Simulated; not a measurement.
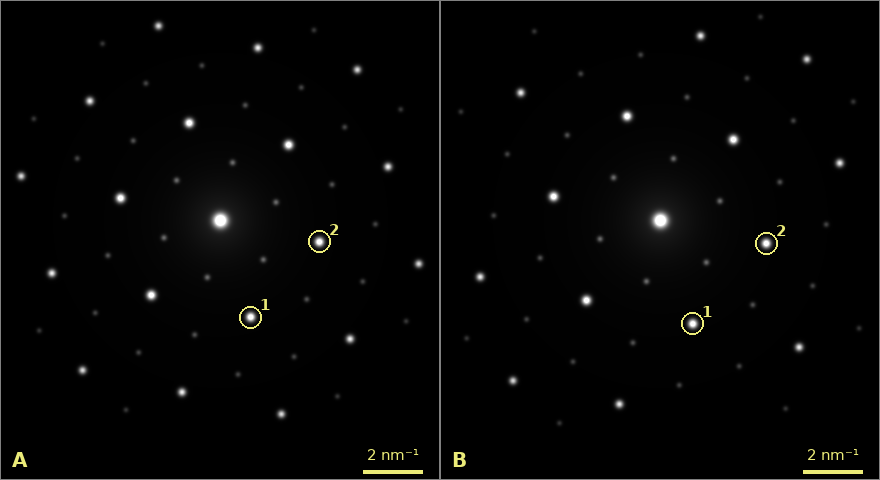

Kinematic electron diffraction patterns (120 kV, B = 0.5 Å², same scale) along [001] of the run's own cell, for the start and the end of one relaxation of Bi3Te with DFT PBE, scalar-relativistic, plane waves, PAW. k mesh 6×6×4. The start is a generated model structure, and the relaxation ends in the nearest stationary point of its symmetry, not necessarily the ground state. Spot 1 is -2 1 0 and spot 2 is -1 -1 0 in both.

Start structure:

```yaml
crystal:
  lattice:
    - [5.76384, 0.00000, 0.00000]
    - [-2.88192, 4.99164, 0.00000]
    - [0.00000, 0.00000, 10.06958]
  atoms:
    - { symbol: Bi, position: [0.00000, 0.00000, 0.25000] }
    - { symbol: Bi, position: [0.00000, 0.00000, 0.75000] }
    - { symbol: Bi, position: [0.33333, 0.66667, 0.58330] }
    - { symbol: Bi, position: [0.66667, 0.33333, 0.08330] }
    - { symbol: Bi, position: [0.33333, 0.66667, 0.91670] }
    - { symbol: Bi, position: [0.66667, 0.33333, 0.41670] }
    - { symbol: Te, position: [0.33333, 0.66667, 0.25000] }
    - { symbol: Te, position: [0.66667, 0.33333, 0.75000] }
```

Which pattern belongs to the start structure, and which to the relaxed one?

A is the start: its cell gives d(1) = 2.882 Å, d(2) = 2.882 Å and an angle of 60.0°. B is the relaxed structure, with d(1) = 2.694 Å (-6.5 %), d(2) = 2.694 Å (-6.5 %) and 60.0°.

What did the relaxation do to the structure and the energy?

The volume changed by -6.3 % to 33.95 Å³ an atom; with the mean shift removed, the atoms moved by up to 0.36 Å relative to the cell (Bi most); the space group stayed P6_3/mmc (No. 194); the free energy fell by 75 meV an atom. Relaxed cell: a = 5.389 Å, b = 5.389 Å, c = 10.799 Å, α = 90.00°, β = 90.00°, γ = 120.00°.

Timing: the PBE cell relaxation behind this (8 atoms in its input) took 1.7 min (wall time) on one thread of Intel Xeon 6975P-C (Granite Rapids), with a peak memory of 0.74 GiB. The command was `dft run input.yaml --threads 1 --pin off --max-ram 2560MiB --backend cpu --events-out ev --progress --plain --runs-dir out`. The host was shared with other jobs. The program was a development build.
